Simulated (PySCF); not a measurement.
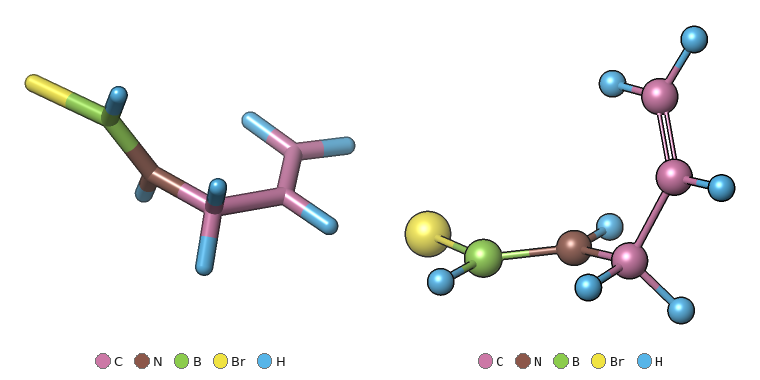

The same structure drawn twice, from different directions.

The computed structure is the end point of a GFN2-xTB optimisation. No frequency run is at hand to confirm it as a minimum.

What does the picture show?

The molecule is C3H7BBrN. SMILES: `C=CCNBBr`. It has no ring. Among its groups: alkene, B–H bond. This geometry has C1 symmetry. Coordination: 2 C trigonal planar; 1 C tetrahedral; 1 N trigonal planar; 1 B trigonal planar.

The parts below concern this one geometry. Atoms keep their numbers from picture to picture.

Geometry

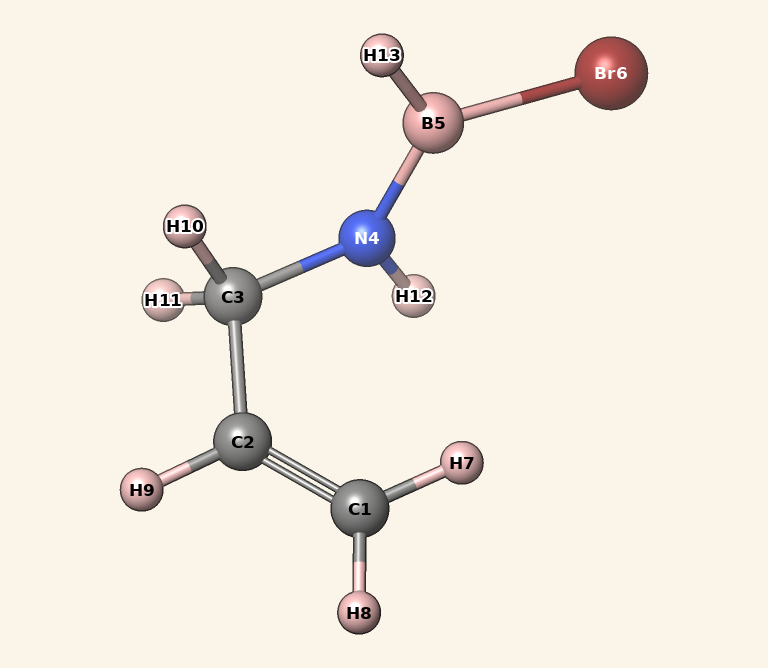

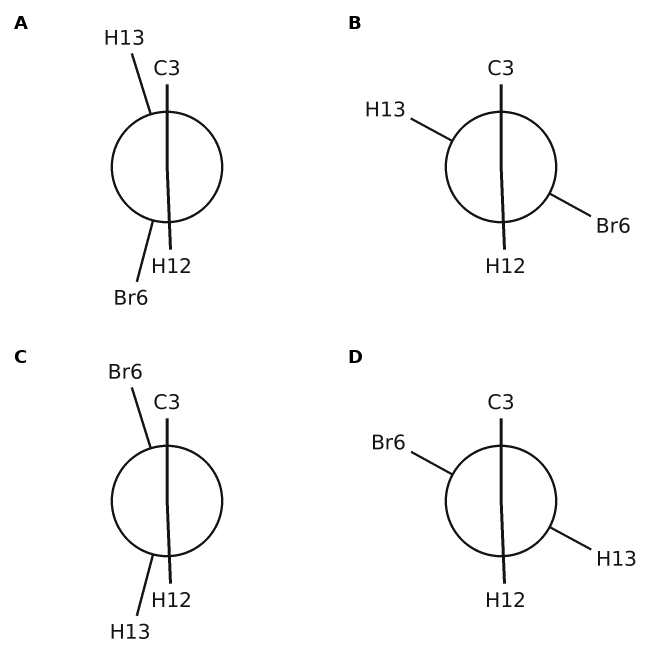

Depth is shown by fading: the farther an atom, the more it takes the colour of the background. Bonds that would overlap in a projection are set slightly apart. No frequency run is at hand to confirm it as a minimum.

> Which Newman projection shows the view along N4–B5, with N4 in front?

A. The torsion angle C3–N4–B5–Br6 is 179°, antiperiplanar (anti).

Electronic properties

No frequency run is at hand to confirm it as a minimum. Method: B3LYP/pcJ-1 (pcSseg-1 on Br), gas phase (PySCF 2.14.0).

> Give the HOMO–LUMO gap at this level.

7.32 eV.

> What is the HOMO energy (Kohn–Sham orbital)?

−7.38 eV.

> Give the dipole moment at this level.

2.84 D.

Spin–spin coupling

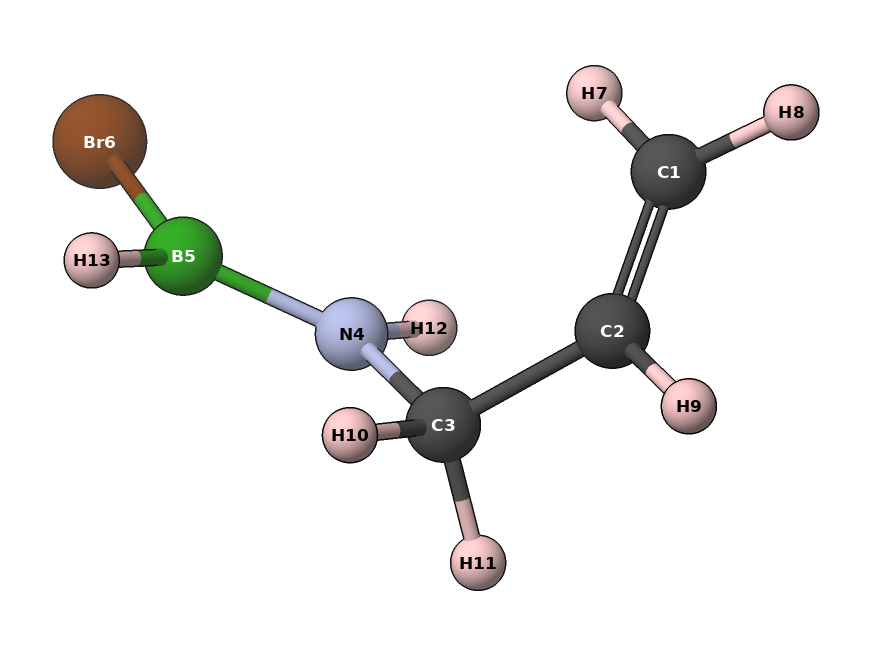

No frequency run is at hand to confirm it as a minimum. Level of theory: B3LYP/pcJ-1 (pcSseg-1 on Br) indirect spin-spin coupling, non-relativistic, gas phase (PySCF 2.14.0). Isotopes: 11B, 13C, 1H, 15N.

Give the spin–spin coupling constants of these pairs, with the number of bonds between them: C3/N4, N4/B5, N4/H12, B5/H13, C3/B5, N4/H13, N4/H11, B5/H12, C1/N4, C2/B5, N4/H9, B5/H11, B5/H10.

```
   pair  bonds apart  J (Hz)
 C3, N4            1   −10.7
 N4, B5            1   −35.1
N4, H12            1   −83.1
B5, H13            1   171.3
 C3, B5            2     4.4
N4, H13            2    −5.9
N4, H11            2     0.7
B5, H12            2    −2.1
 C1, N4            3    −1.9
 C2, B5            3     1.5
 N4, H9            3    −3.7
B5, H11            3     4.3
B5, H10            3     5.1
```

Quadrupole coupling

No frequency run is at hand to confirm it as a minimum. Electric field gradients from the ground-state density, B3LYP/pcJ-1 (pcSseg-1 on Br) (PySCF 2.14.0), non-relativistic apart from any core potentials.

Give the largest field-gradient component, the quadrupole coupling constant and the asymmetry for 14N at N4 (Q = 20.44 mb), 11B at B5 (Q = 40.59 mb), 79Br at Br6 (Q = 313 mb), 2H at H7 (Q = 2.86 mb), 2H at H8 (Q = 2.86 mb), 2H at H9 (Q = 2.86 mb), 2H at H10 (Q = 2.86 mb).

| atom | V_zz (a.u.) | e²qQ/h (MHz) | η |
| --- | --- | --- | --- |
| N4 | −0.647 | −3.11 | 0.70 |
| B5 | 0.304 | 2.90 | 0.83 |
| Br6 | 4.233 | 311.3 | 0.37 |
| H7 | 0.322 | 0.216 | 0.05 |
| H8 | 0.328 | 0.221 | 0.05 |
| H9 | 0.313 | 0.211 | 0.07 |
| H10 | 0.282 | 0.189 | 0.08 |

The geometry is semi-empirical. Around B, Br such bond lengths and angles can be off by a tenth of an ångström or more and by several degrees, and values that hang on the shape move with them.

Time and hardware: the PySCF run behind this (13 atoms in its input) took 1.8 min of wall time on one thread of Arm Neoverse N1, with a peak memory of 1 GiB. The host was shared, so the time is rough.
